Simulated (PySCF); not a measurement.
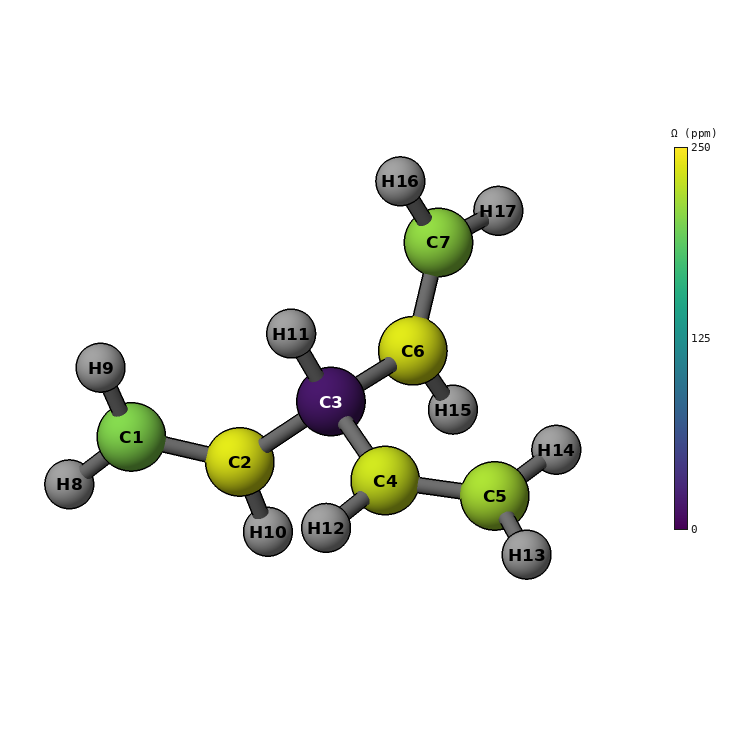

The C atoms are coloured by the span of their shielding tensor. Computed geometry: PBE0-D3(BJ)/def2-SVP optimisation. No frequency run is at hand to confirm it as a minimum. Level of theory: GIAO PBE0/pcSseg-1 NMR shielding, non-relativistic, gas phase (PySCF 2.14.0). Principal shieldings σ11 ≤ σ22 ≤ σ33, span Ω = σ33 − σ11, skew κ = 3(σiso − σ22)/Ω.

Give the shielding tensors of the C atoms.

| atom | σ11 | σ22 | σ33 | σiso | Ω | κ |
| --- | --- | --- | --- | --- | --- | --- |
| C1 | −48.6 | 80.5 | 154.3 | 62.1 | 202.9 | −0.27 |
| C2 | −89.8 | 48.0 | 147.0 | 35.1 | 236.8 | −0.16 |
| C3 | 117.2 | 127.8 | 133.1 | 126.0 | 15.9 | −0.33 |
| C4 | −86.4 | 45.9 | 143.1 | 34.2 | 229.5 | −0.15 |
| C5 | −50.5 | 69.2 | 166.6 | 61.8 | 217.1 | −0.10 |
| C6 | −85.6 | 47.9 | 150.6 | 37.6 | 236.3 | −0.13 |
| C7 | −53.5 | 77.9 | 155.2 | 59.9 | 208.7 | −0.26 |

Shieldings and span in ppm.

Time and hardware: the PBE0/pcSseg-1 NMR shielding run behind this (17 atoms in its input) needed 20 s (wall time) on one thread (processor not recorded).
